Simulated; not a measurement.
# Transmission over the surface Brillouin zone: Σ5(210) grain boundary in fcc Ni

Electrons pass Σ5(210) grain boundary in fcc Ni along the stacking direction (PBE). Each point is one wave vector in the plane, which is kept on the way through; each spin is counted by itself, at the Fermi level. The mesh has 20 × 20 points.

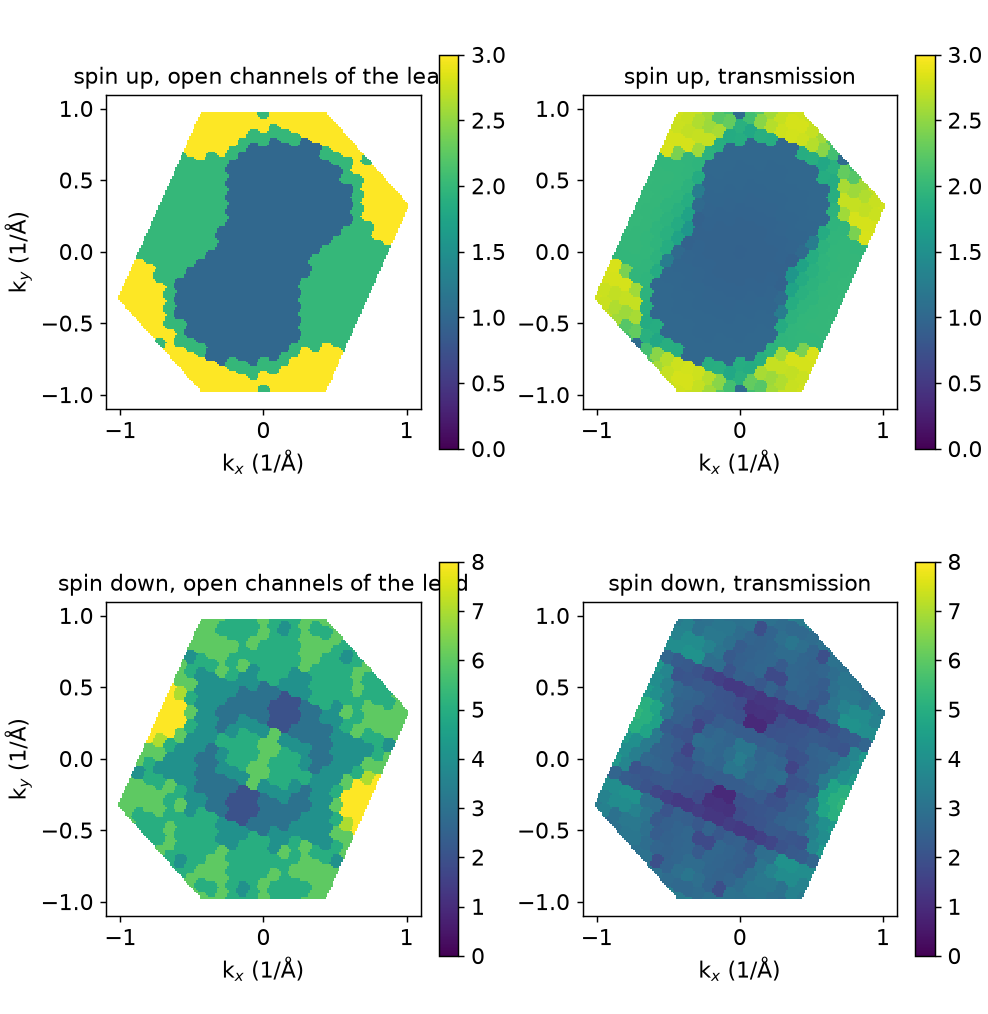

Averaged over the zone for spin up the lead offers 1.82 channels a cell and 1.7 pass, 91 %. Averaged over the zone for spin down the lead offers 4.78 channels a cell and 2.7 pass, 56 %.

Unless a measurement is named, the values are calculated.

Cost of the run (SCF and transmission, PBE, spin-polarised, Ni, 54 atoms, k-mesh 8×8×1, cutoff 420 eV): 38 min of wall time on 4 threads of Intel Xeon 6975P-C (Granite Rapids), shared host.
